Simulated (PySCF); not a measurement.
**C₃H₆N₂Si: density, localisation and related maps**

Input

```
{"job": {"kind": "nmr", "xc": "BHandHLYP", "basis": "pcSseg-1", "pop": false}, "charge": 0, "multiplicity": 1}
C     -1.795261     0.187272     0.506700
C     -0.562231     0.294241    -0.347009
C     -0.783424     0.932338    -1.655038
N     -0.943571     1.433509    -2.687227
N      0.581604    -0.101921    -0.042542
Si     2.120293    -0.665047     0.426374
H     -2.223066     1.186671     0.685043
H     -1.545243    -0.288582     1.462685
H     -2.566664    -0.402653    -0.013942
H      2.301320    -0.651851     1.911563
H      3.219843     0.146055    -0.177091
H      2.196401    -2.070033    -0.069516
```

Command:

```sh
OMP_NUM_THREADS=1 python ens_run.py task.json out
```

Geometry: PBE0-D3(BJ)/def2-SVP.

The calculation used BHandHLYP/pcSseg-1, SCF density, gas phase, non-relativistic in PySCF 2.14.0.

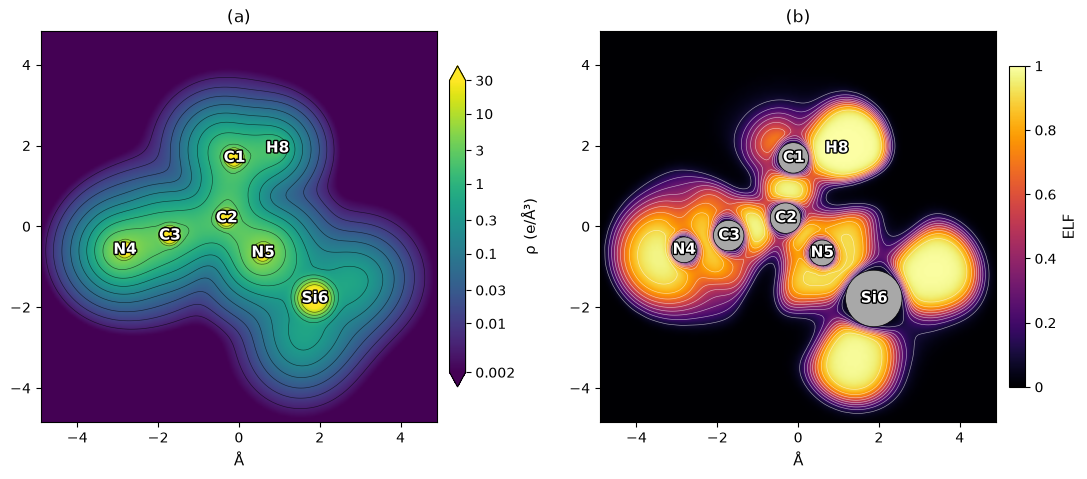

Figure 1. (a) total electron density; (b) electron localisation function on the plane of atoms C1, C2 and C3. Grey discs cover the atomic cores in the ELF map.

Question: Read the bonding off the picture.

Answer: The plane passes through C, N, Si and H nuclei.
C–N (1.16 Å): ρ at the midpoint is about 3.5 e/Å³; the ELF peaks at about 0.90 between the atoms: a short, multiple covalent bond.
C–C (1.47 Å): the density is about 1.8 e/Å³ at the midpoint; the ELF peaks at about 0.95 between the atoms (a shared electron pair).
Si–N (1.70 Å): ρ at the midpoint is about 1 e/Å³; the ELF peaks at about 0.90 between the atoms (a polar covalent bond).
C–H (1.10 Å): ρ at the midpoint is about 2 e/Å³; the ELF climbs to about 1 towards the hydrogen, as it does in any bond to H; an ordinary covalent bond to hydrogen.
C–N (1.25 Å): ρ at the midpoint is about 2.8 e/Å³; the ELF peaks at about 0.90 between the atoms (a short, multiple covalent bond).
The ELF also peaks beside N4, away from the bonds: lone-pair regions.

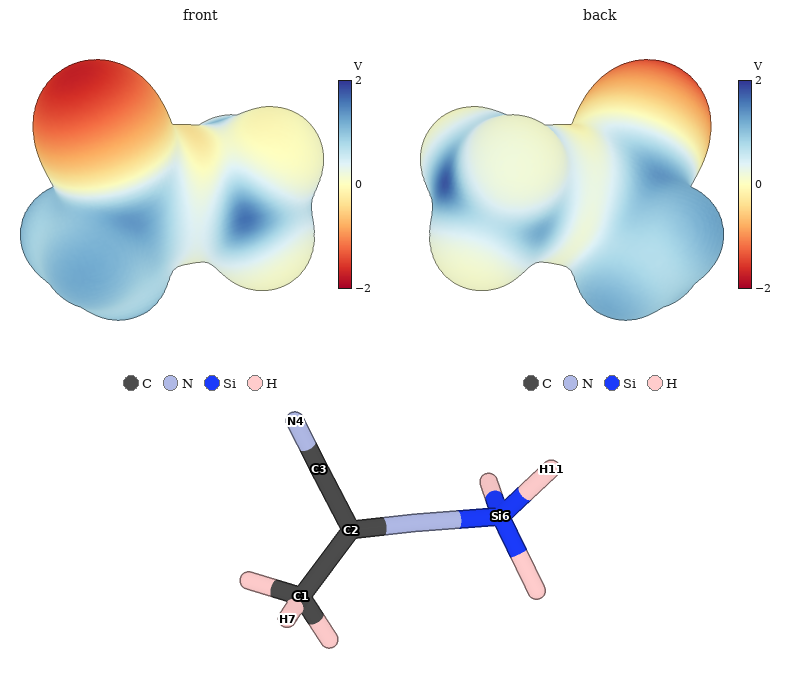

Figure 2. The electrostatic potential painted on the density surface at 0.002 e/bohr³, seen from the front and from behind; red is negative and blue positive. The bare structure is drawn below in the same view.

Question: Describe the electrostatic potential map.

Answer: The most negative region (about −1.7 V) lies over N4, the most positive (about +1.6 V) over Si6. N4 is a likely acceptor of a hydrogen bond.

Question: What dipole moment does the calculation give?

Answer: Its dipole moment is 3.49 D.

Run time: the BHandHLYP/pcSseg-1 NMR shielding run behind this (12 atoms in its input) took 16 s of wall time on one thread of Intel Xeon at 2.6 GHz, with a peak memory of 0.7 GiB. The host was shared with other jobs, which can slow a run.
